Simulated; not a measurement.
ZrS2 (2H monolayer), computed twice by G0W0.

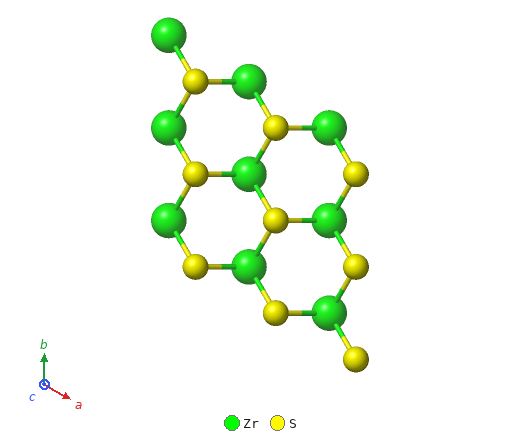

The structure (zirconium green, sulfur yellow). 3×3×1 cells are drawn.

The cell holds 3 atoms: 1 Zr and 2 S. Its edges and angles: a = 3.525 Å, b = 3.525 Å, c = 29.500 Å, α = 90.0°, β = 90.0°, γ = 120.0°. Vacuum lies along c.

```xyz
3
Lattice="3.5252 0.0000 0.0000 -1.7626 3.0529 0.0000 0.0000 0.0000 29.5000" Properties=species:S:1:pos:R:3
Zr    0.0000    2.0353   14.7500
S     1.7626    1.0176   16.3170
S     1.7626    1.0176   13.1830
```

The structure was relaxed with PBEsol. The runs that relaxed it are not among those shown.

The first (start PBEsol, 6×6×1 mesh, 615 empty bands, screening to 90 eV, PAW set soft_1 files; 4 threads of Arm Neoverse V1, shared host) gave, on its mesh: starting gap 0.98 eV, G0W0 gap 2.28 eV, mean of 1 + 4πα/V (set by the cell height) 2.21, 8.5 min.

The second gave: starting gap 0.98 eV, G0W0 gap 2.21 eV, mean of 1 + 4πα/V (set by the cell height) 2.23, 1.7 min.

Q: What was changed in the input? Choose among start, files, mesh, bands and cutoff, frequency model or another key.

Changed: empty bands from 615 to 286 and screening cutoff (eV) from 90.0 to 54.0. The starting gap stayed, which rules out the functional and points to the GW step. Other changes could give like numbers; this is the one that was made.

Limits: not at the basis limit; coarse mesh for a sheet; no spin-orbit coupling.

[Paths, hosts, dates, memory and timing lines, banners, echoed tables and standing remarks are left out of the program output.]

[Logs are printed without paths, hosts, clocks, repeated set-up lines and the standing remarks that a program may print on its own settings, such as how far it seeks lower states.]

[Runs of the session that timed out or met a known fault of the program may be left out.]

[Cells called generated may have been cut or substituted from an entry of the Crystallography Open Database or the Materials Project.]

[Hosts, paths, dates, database ids (printed as entryN), source tags and the programs' standing remarks are cut or masked in the printed files.]
